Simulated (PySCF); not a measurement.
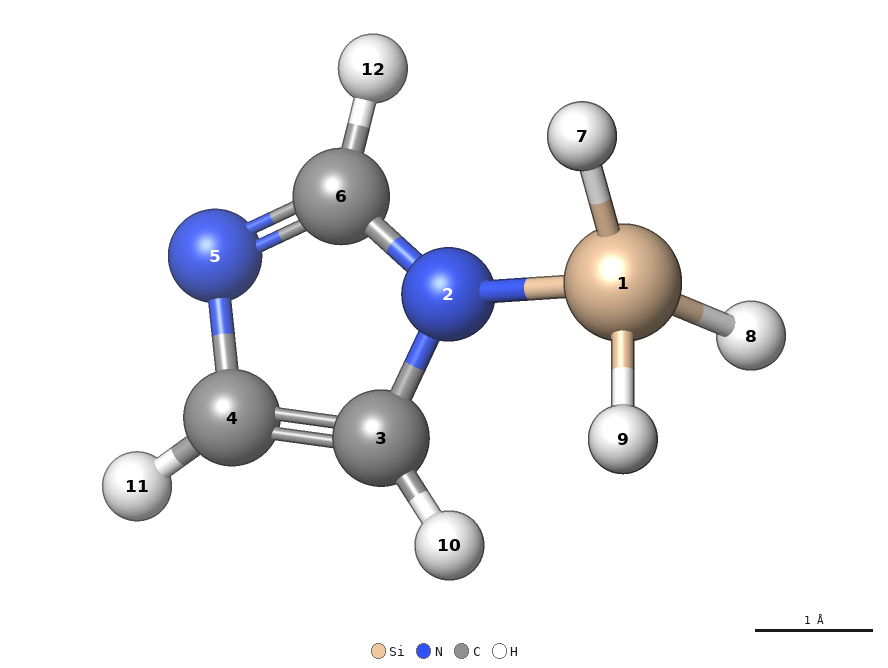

Numbered structure. Geometry: a frame of a GFN2-xTB molecular-dynamics simulation, not a minimum.

List the bonds and their lengths.

```tsv
bond	length (Å)	order
Si1–N2	1.815	single
Si1–H7	1.428	single
Si1–H8	1.527	single
Si1–H9	1.477	single
N2–C3	1.369	aromatic
N2–C6	1.351	aromatic
C3–C4	1.375	aromatic
C3–H10	1.122	single
C4–N5	1.421	aromatic
C4–H11	1.082	single
N5–C6	1.258	aromatic
C6–H12	1.131	single
```

Run time: the PBE0/pcSseg-1 NMR shielding run behind this (12 atoms in its input) took 33 s of wall time on one thread (processor not recorded).
